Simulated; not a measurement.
```sh
dft run in.yaml --threads 2 --pin off --events-out ev --progress --plain --max-ram 4352MiB
```

```yaml
crystal:
  periodic: [false, false, false]
  atoms:
    - {symbol: C, position_ang: [1.124116, 0.822955, 0.089131]}
    - {symbol: C, position_ang: [1.043024, -0.597718, 0.711414]}
    - {symbol: B, position_ang: [-0.435641, -1.106656, 0.643259]}
    - {symbol: Al, position_ang: [-0.649194, 0.517460, -0.732496]}
    - {symbol: H, position_ang: [2.042482, 1.040047, -0.458958]}
    - {symbol: H, position_ang: [1.039605, 1.579912, 0.878816]}
    - {symbol: H, position_ang: [1.628253, -0.763790, 1.624747]}
    - {symbol: H, position_ang: [-0.879813, -2.045804, 1.234325]}
    - {symbol: H, position_ang: [1.451047, -1.338287, -0.017324]}
    - {symbol: H, position_ang: [-1.501971, 1.230757, -1.879952]}
basis:
  gaussian: {orbitals: def2-TZVPP}
hamiltonian: {xc: r2scan, dispersion: d4}
```

Work out the structure from the coordinates.

It has 10 atoms: 2 carbon, 6 hydrogen, 1 aluminium and 1 boron (C₂H₆AlB). The point group is C1.

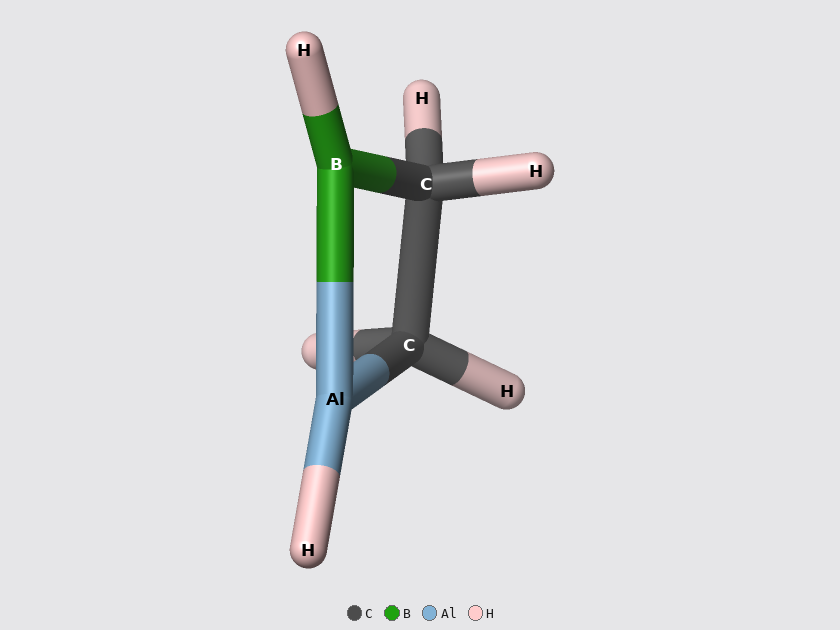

Timing: the r2SCAN-D4/def2-TZVPP run behind this (10 atoms in its input) took 4.6 s of wall time on 2 threads of Arm Neoverse V2. The host was shared, and the program was a development build.
